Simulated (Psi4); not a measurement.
# SnH3OF (SMILES [OH][SnH2][F]): wB97M-V/def2-SVPD (core potential)

What is the energy change on altering one bond length of SnH3OF at wB97M-V/def2-SVPD (core potential)? 

The calculation is run with Psi4 1.11.

8 further runs of the same task are left out: 7 that didn't finish, 1 set aside as unsound or not needed. Runs told in other sessions of the task aren't counted.

**1. The molecule**

SnH3OF: 6 atoms, total charge 0, spin state singlet. As SMILES, `[OH][SnH2][F]`. The shape is that of a PBE0-D4/def2-TZVP optimisation. This is one conformer, not always the lowest.

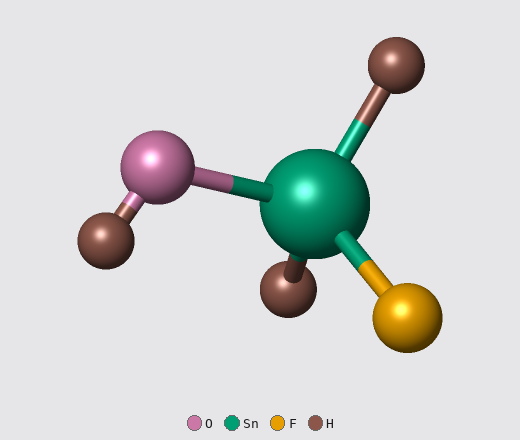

The structure, seen from a chosen angle (oxygen pink, tin teal, fluorine amber, hydrogen brown).

**2. The energy at wB97M-V/def2-SVPD (core potential)**

calc.in

```
memory 2200 MB

molecule molecule1 {
  O     -1.414400    -0.333000    -0.425000
  Sn     0.302300     0.255900     0.283700
  F      1.409100    -1.315100     0.302100
  H     -1.368600    -0.685700    -1.316700
  H      1.096100     1.317100    -0.782100
  H      0.017500     0.696700     1.891900
  symmetry c1
  no_reorient
  no_com
}

set globals {
  basis def2-SVPD
  puream true
  e_convergence 1e-09
  d_convergence 1e-08
  scf_type pk
  dft_radial_points 99
  dft_spherical_points 590
}

e_tot, wfn = energy('wb97m-v', return_wfn=True)
```

Run with:

```
$ psi4 -n 1 calc.in calc.out
```

calc.out:

```text
[...]
    !!!  WARNING: ECP capability is in beta. Please check occupations closely.  !!!
[...]
  Running in c1 symmetry.
[...]
  Nuclear repulsion =  145.590402924990826
[...]
  Multiplicity = 1
[...]
  Nalpha       = 21
  Nbeta        = 21
[...]
    Number of basis functions: 102
[...]
   @RKS iter   1:  -390.71602804842593   -1.66904e+00   7.83857e-03 DIIS/ADIIS
[...]
   @RKS iter  11:  -390.96475053789425   -3.01270e-11   6.65787e-09 DIIS
[...]
    Orbital Energies [Eh]
    ---------------------
    Doubly Occupied:
       1A    -24.873698     2A    -19.354570     3A     -5.299537
       4A     -3.632394     5A     -3.630491     6A     -3.628208
       7A     -1.264455     8A     -1.204819     9A     -1.189375
      10A     -1.187223    11A     -1.186162    12A     -1.165914
      13A     -1.081619    14A     -0.665959    15A     -0.575473
      16A     -0.514418    17A     -0.511950    18A     -0.496288
      19A     -0.456105    20A     -0.442549    21A     -0.421624
[...]
  @RKS Final Energy:  -390.96475053789425
   => Energetics <=
    Nuclear Repulsion Energy =            145.5904029249908262
    One-Electron Energy =                -911.0158143400644803
    Two-Electron Energy =                 401.4434483250752805
    DFT Exchange-Correlation Energy =     -27.1484116876809303
    Empirical Dispersion Energy =           0.0000000000000000
    VV10 Nonlocal Energy =                  0.1656242397850783
    Total Energy =                       -390.9647505378942469
[...]
 Multipole Moments:
 ------------------------------------------------------------------------------------
     Multipole            Electronic (a.u.)      Nuclear  (a.u.)        Total (a.u.)
 ------------------------------------------------------------------------------------
 L = 1.  Multiply by 2.5417464519 to convert [e a0] to [Debye]
 Dipole X            :        -14.6526562           14.6686211            0.0159649
 Dipole Y            :         15.2315520          -14.2523144            0.9792376
 Dipole Z            :        -10.3438294           10.1164598           -0.2273695
 Magnitude           :                                                    1.0054144
[...]
```

Run time: 88 s. Hardware: 1 thread of Intel Xeon Platinum 8488C (Sapphire Rapids), shared host; peak memory 1.3 GiB.

**3. The distorted shape**

input.in

```
memory 2.2 GB

molecule molecule1 {
  0 1
  O
  Sn 1 1.948363
  F 2 1.921818 1 105.29803
  H 1 0.960012 2 114.00826 3 -61.06827
  H 2 1.700645 3 104.31635 1 -117.88762
  H 2 3.045 5 120.78172 3 120.89324
  units angstrom
  symmetry c1
  no_reorient
  no_com
}

set basis def2-SVPD
set puream true
set e_convergence 1e-09
set d_convergence 1e-08
set scf_type pk
set dft_radial_points 99
set dft_spherical_points 590

result, w = energy('wb97m-v', return_wfn=True)
print_variables()
```

Run with:

```
$ psi4 input.in input.out -n 1
```

input.out:

```text
[...]
    !!!  WARNING: ECP capability is in beta. Please check occupations closely.  !!!
[...]
  Running in c1 symmetry.
[...]
  Nuclear repulsion =  141.578671636231775
[...]
  Multiplicity = 1
[...]
  Nalpha       = 21
  Nbeta        = 21
[...]
    Number of basis functions: 102
[...]
   @RKS iter   1:  -390.37203479924381   -1.40862e+00   8.72987e-03 ADIIS/DIIS
[...]
   @RKS iter  13:  -390.83636297295948   -2.91607e-11   7.18410e-09 DIIS
[...]
    Orbital Energies [Eh]
    ---------------------
    Doubly Occupied:
       1A    -24.891471     2A    -19.369169     3A     -5.324473
       4A     -3.656592     5A     -3.655349     6A     -3.653252
       7A     -1.282483     8A     -1.226555     9A     -1.212407
      10A     -1.210454    11A     -1.209784    12A     -1.186326
      13A     -1.096614    14A     -0.665377    15A     -0.588628
      16A     -0.529654    17A     -0.519617    18A     -0.506035
      19A     -0.459441    20A     -0.441774    21A     -0.345350
[...]
  @RKS Final Energy:  -390.83636297295948
   => Energetics <=
    Nuclear Repulsion Energy =            141.5786716362317748
    One-Electron Energy =                -902.2966081196890400
    Two-Electron Energy =                 396.7622502991957276
    DFT Exchange-Correlation Energy =     -27.0468167331045457
    Empirical Dispersion Energy =           0.0000000000000000
    VV10 Nonlocal Energy =                  0.1661399444066151
    Total Energy =                       -390.8363629729594777
[...]
 Multipole Moments:
 ------------------------------------------------------------------------------------
     Multipole            Electronic (a.u.)      Nuclear  (a.u.)        Total (a.u.)
 ------------------------------------------------------------------------------------
 L = 1.  Multiply by 2.5417464519 to convert [e a0] to [Debye]
 Dipole X            :          1.6022222           -0.6282425            0.9739798
 Dipole Y            :         12.5519851          -11.9396543            0.6123309
 Dipole Z            :         11.2336533          -11.2071592            0.0264941
 Magnitude           :                                                    1.1507770
[...]
```

Run time: 90 s. Hardware: 1 thread of Intel Xeon Platinum 8488C (Sapphire Rapids), shared host; peak memory 1.2 GiB.

**4. Outcome**

Level: wB97M-V/def2-SVPD (core potential).

| quantity | value |
| --- | --- |
| first shape: total energy | -390.96475 Eh |
| first shape: dipole moment | 2.56 D |
| first shape: HOMO energy | -11.47 eV |
| first shape: LUMO energy | 0.90 eV |
| first shape: HOMO–LUMO gap | 12.37 eV |
| distorted shape: total energy | -390.83636 Eh |
| distorted shape: dipole moment | 2.92 D |
| distorted shape: HOMO energy | -9.40 eV |
| distorted shape: LUMO energy | -2.48 eV |
| distorted shape: HOMO–LUMO gap | 6.92 eV |
| energy change with the Sn2–H6 bond stretched from 1.692 to 3.045 Å | 3.494 eV |

What this shows: With the Sn2–H6 bond stretched from 1.692 to 3.045 Å the energy rises by 3.49 eV (81 kcal/mol). The first shape isn't relaxed at this level, so the change isn't measured from a minimum. A restricted reference can't describe the breaking bond well at this length.
